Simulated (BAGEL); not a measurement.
**SF (Monosulfur monofluoride) at FCI/STO-3G (density fitting with qzvpp-jkfit)**

Aim: the vertical ionisation energy of SF (Monosulfur monofluoride) at FCI/STO-3G (density fitting with qzvpp-jkfit), from 2 runs. 

Program for the calculation: BAGEL 1.2.2.

8 further runs of the same task are left out: 3 that didn't finish, 5 set aside as unsound or not needed.

## (1) The molecule

The species is SF (2 atoms), meant as a doublet with charge 0. As SMILES, `F[S]`. The coordinates come from a GFN2-xTB relaxation.

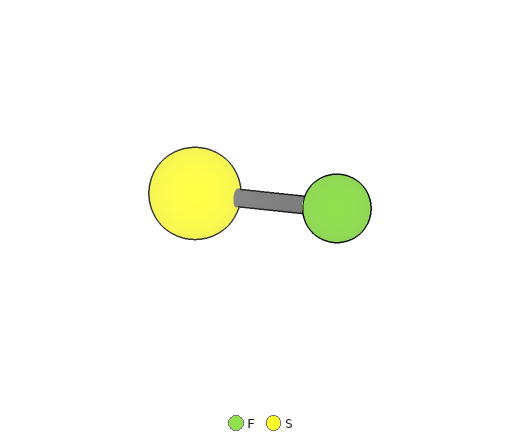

Viewed from a chosen angle; fluorine green, sulfur yellow.

## (2) A single-point energy at FCI/STO-3G (density fitting with qzvpp-jkfit)

File calc.json:

```json
{ "bagel": [

{
  "title": "molecule",
  "basis": "sto-3g",
  "df_basis": "qzvpp-jkfit",
  "angstrom": true,
  "geometry": [
    { "atom": "F", "xyz": [    0.000000,    0.000000,    0.000000 ] },
    { "atom": "S", "xyz": [    0.000000,    0.000000,    1.626530 ] }
  ]
},
{
  "title": "hf",
  "charge": 1
},
{
  "title": "fci",
  "nstate": 1,
  "charge": 0,
  "ncore": 6,
  "nspin": 1
}

]}
```

On the command line:

```
$ BAGEL_NUM_THREADS=1 BAGEL calc.json > calc.out
```

Log:

```text
* using 1 threads per process

  ===============================================================
  ===============================================================

  *** Geometry ***

  { "atom" : "F", "xyz" : [      0.000000,      0.000000,      0.000000 ] },
  { "atom" : "S", "xyz" : [      0.000000,      0.000000,      3.073696 ] },

  Number of auxiliary basis functions:      205

  Since a DF basis is specified, we compute 2- and 3-index integrals:
    o Being stored without compression. Storage requirement is 0.000 GB

  Number of basis functions:       14
  Number of electrons      :       25

    * METHOD: MOLECULE                             0.02

  *** RHF ***

  === Nuclear Repulsion ===
    46.8491317937

      * DIIS with orbital gradients will be used.

  === RHF iteration (sto-3g) ===
      0       -490.78726702          0.02309533           0.00
      1       -490.81135450          0.01626730           0.00
      2       -490.82473658          0.00249407           0.00
      3       -490.82583586          0.00145521           0.00
      4       -490.82643620          0.00026720           0.00
      5       -490.82645512          0.00001267           0.00
      6       -490.82645514          0.00000059           0.00
      7       -490.82645514          0.00000003           0.00
      8       -490.82645514          0.00000000           0.00
    * SCF iteration converged.

    * Permanent dipole moment:
           (   -0.000000,    -0.000000,    -0.734355) a.u.

    * METHOD: HF                                   0.04

  ---------------------------
        FCI calculation
  ---------------------------

  Performs exactly the same way as Knowles & Handy 1984 CPL

  o alpha-beta strings
      length:            36
  o size of the space
      determinant space:  224
      spin-adapted space: 168

  o single displacement lists (alpha)
      length:           112
  o single displacement lists (beta)
      length:           504

     guess   0:   closed 111111..             open ......1.

  === FCI iteration ===

      0  0      -491.13965345     1.93e-02      0.00
      1  0      -491.18671988     8.35e-03      0.00
      2  0      -491.19670131     2.45e-03      0.00
      3  0      -491.19773315     8.54e-04      0.00
      4  0      -491.19797033     3.97e-04      0.00
      5  0      -491.19800340     1.50e-04      0.00
      6  0      -491.19800707     3.67e-05      0.00
      7  0      -491.19800728     5.56e-06      0.00
      8  0      -491.19800729     1.65e-06      0.00
      9  0      -491.19800729     4.33e-07      0.00
     10  0      -491.19800729     1.00e-07      0.00
     11  0      -491.19800729     2.61e-08      0.00
     12  0      -491.19800729     7.19e-09      0.00
     13  0      -491.19800729     2.07e-09      0.00
     14  0      -491.19800729     3.87e-10      0.00
     15  0 *    -491.19800729     9.01e-11      0.00

     * ci vector, state   0, <S^2> = 0.7500
       222222a.     0.9749683017
       2222.2a2     0.1349818054
       222ab22a     0.0929156725
       222aa22b     0.0793707315
       2222a2ab     0.0571762140

    * METHOD: FCI                                  0.00

  ===============================================================
```

It took 0.22 s on 1 thread of Arm Neoverse V2, shared host.

## (3) The singlet cation

File input.json:

```json
{ "bagel": [

{
  "title": "molecule",
  "basis": "sto-3g",
  "df_basis": "qzvpp-jkfit",
  "angstrom": true,
  "geometry": [
    { "atom": "F", "xyz": [       0.000000,       0.000000,       0.000000 ] },
    { "atom": "S", "xyz": [       0.000000,       0.000000,       1.626530 ] }
  ]
},

{
  "title": "hf",
  "charge": 1
},

{
  "title": "fci",
  "nstate": 1,
  "charge": 1,
  "ncore": 6
}

]}
```

On the command line:

```
$ BAGEL_NUM_THREADS=1 BAGEL input.json > input.out
```

Log:

```text
* using 1 threads per process

  ===============================================================
  ===============================================================

  *** Geometry ***

  { "atom" : "F", "xyz" : [      0.000000,      0.000000,      0.000000 ] },
  { "atom" : "S", "xyz" : [      0.000000,      0.000000,      3.073696 ] },

  Number of auxiliary basis functions:      205

  Since a DF basis is specified, we compute 2- and 3-index integrals:
    o Being stored without compression. Storage requirement is 0.000 GB

  Number of basis functions:       14
  Number of electrons      :       25

    * METHOD: MOLECULE                             0.02

  *** RHF ***

  === Nuclear Repulsion ===
    46.8491317937

      * DIIS with orbital gradients will be used.

  === RHF iteration (sto-3g) ===
      0       -490.78726702          0.02309533           0.00
      1       -490.81135450          0.01626730           0.00
      2       -490.82473658          0.00249407           0.00
      3       -490.82583586          0.00145521           0.00
      4       -490.82643620          0.00026720           0.00
      5       -490.82645512          0.00001267           0.00
      6       -490.82645514          0.00000059           0.00
      7       -490.82645514          0.00000003           0.00
      8       -490.82645514          0.00000000           0.00
    * SCF iteration converged.

    * Permanent dipole moment:
           (   -0.000000,    -0.000000,    -0.734355) a.u.

    * METHOD: HF                                   0.04

  ---------------------------
        FCI calculation
  ---------------------------

  Performs exactly the same way as Knowles & Handy 1984 CPL

  o alpha-beta strings
      length:            56
  o size of the space
      determinant space:  784
      spin-adapted space: 336

  o single displacement lists (alpha)
      length:           504
  o single displacement lists (beta)
      length:           504

     guess   0:   closed 11111...             open .....11.

  === FCI iteration ===

      0  0      -490.85208929     1.21e-02      0.00
      1  0      -490.91384204     6.66e-03      0.00
      2  0      -490.93584432     2.60e-03      0.00
      3  0      -490.94198440     1.97e-03      0.00
      4  0      -490.94461981     8.01e-04      0.00
      5  0      -490.94493128     3.00e-04      0.00
      6  0      -490.94498412     9.21e-05      0.00
      7  0      -490.94499557     9.44e-05      0.00
      8  0      -490.94500093     4.44e-05      0.00
      9  0      -490.94500201     1.36e-05      0.00
     10  0      -490.94500210     4.04e-06      0.00
     11  0      -490.94500211     1.30e-06      0.00
     12  0      -490.94500211     4.44e-07      0.00
     13  0      -490.94500211     1.45e-07      0.00
     14  0      -490.94500211     4.48e-08      0.00
     15  0      -490.94500211     1.37e-08      0.00
     16  0      -490.94500211     3.12e-09      0.00
     17  0      -490.94500211     6.41e-10      0.00
     18  0      -490.94500211     1.57e-10      0.00
     19  0 *    -490.94500211     7.34e-11      0.00

     * ci vector, state   0, <S^2> = -0.0000
       22222ab.     0.6565946382
       22222ba.     0.6565946382
       222a2b2.    -0.1158002395
       222b2a2.    -0.1158002395
       22ab222.    -0.0939018940
       22ba222.    -0.0939018940
       222baa2b    -0.0836754925
       222abb2a    -0.0836754925
       22a2b2ba    -0.0835124946
       22b2a2ab    -0.0835124946
       2222.ab2    -0.0801161002
       2222.ba2    -0.0801161002
       22b222a.    -0.0784204803
       22a222b.    -0.0784204803
       222bba2a     0.0720685596
       222aab2b     0.0720685596
       22a2a2bb     0.0718846524
       22b2b2aa     0.0718846524

    * METHOD: FCI                                  0.01

  ===============================================================
```

Run time: 0.22 s. Hardware: 1 thread of Arm Neoverse V2, shared host.

## (4) What came out

Level: FCI/STO-3G (density fitting with qzvpp-jkfit), 6 core orbitals frozen.

| quantity | value |
| --- | --- |
| doublet SF: total energy | -491.19801 Eh |
| singlet cation: total energy | -490.94500 Eh |
| vertical ionisation energy (to the singlet cation) | 6.885 eV |

In words: The vertical ionisation energy comes to 6.88 eV (664 kJ/mol). Only the singlet of the ionised species was computed; a triplet could lie lower. In a minimal basis such a difference can be off by several eV, whatever the method.
